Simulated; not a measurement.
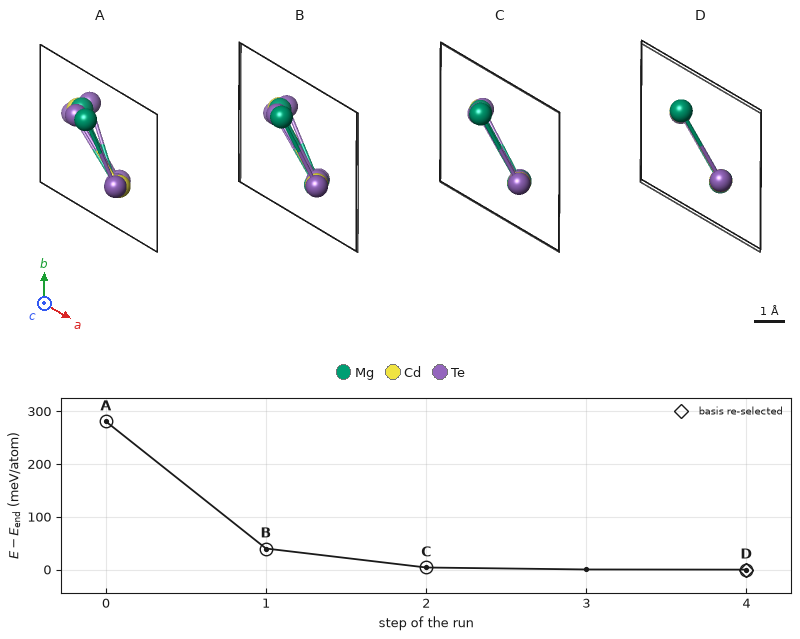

Frames of a relaxation of solid Mg2CdTe3 (a generated structure, set up in P1) (coarse preliminary run), marked on the history of the run. Style: ball-and-stick. Shown: the cell of the calculation, along the c axis.

Method: DFT PBE, scalar-relativistic, plane waves, PAW. (plane-wave cutoff 420 eV; k-point mesh 3 × 3 × 1; occupations gaussian; smearing width 0.1 eV; no spin polarisation; cell and atoms relaxed; force threshold 0.025 eV/Å; at most 60 steps)

> What happens along the run?

The energy falls by 281 meV per atom in 3 accepted moves (4 points after the start). The largest force component goes from 8.3 to 0.013 eV/Å. Pressure: 5.30 GPa at the start and −0.01 GPa at the end. The SCF was repeated once at an unchanged geometry on a basis and grid sized afresh for the cell, which shifted the energy by 0.3 meV per atom at most. The largest move relative to the cell is that of a Te atom, 0.51 Å roughly along [−2 −3 0]. By element the largest moves are Te 0.51 Å, Mg 0.38 Å, Cd 0.17 Å. Cell: a 4.589 → 4.673 Å (+1.8 %), b 4.637 → 4.677 Å (+0.9 %), c 21.700 → 22.434 Å (+3.4 %), α 90.5° → 90.0°, β 89.8° → 90.0°, γ 120.9° → 120.0°. Volume +7.2 %. Among the contacts that change: Mg–Te 2.138 → 2.830 Å, Mg–Te 3.181 → 2.831 Å, Mg–Te 2.540 → 2.836 Å, Mg–Te 3.127 → 2.833 Å. Among the angles between lasting bonds that change: Mg–Te–Mg 126.0° → 108.0°, Mg–Te–Mg 95.1° → 111.1°, Te–Mg–Te 95.1° → 111.1°. The space group stays P1 (No. 1). The run took 21 s on 4 threads of Intel(R) Xeon(R) Platinum 8488C (Sapphire Rapids), on a shared host, peak memory 1.3 GiB. From step 0 to 1: a Te atom moves most (0.20 Å), volume +3.5 %, energy −241 meV per atom. From step 1 to 2: a Te atom moves most (0.20 Å), volume +2.8 %, energy −36.0 meV per atom. From step 2 to 4: a Te atom moves most (0.12 Å), volume +0.8 %, energy −4.0 meV per atom.
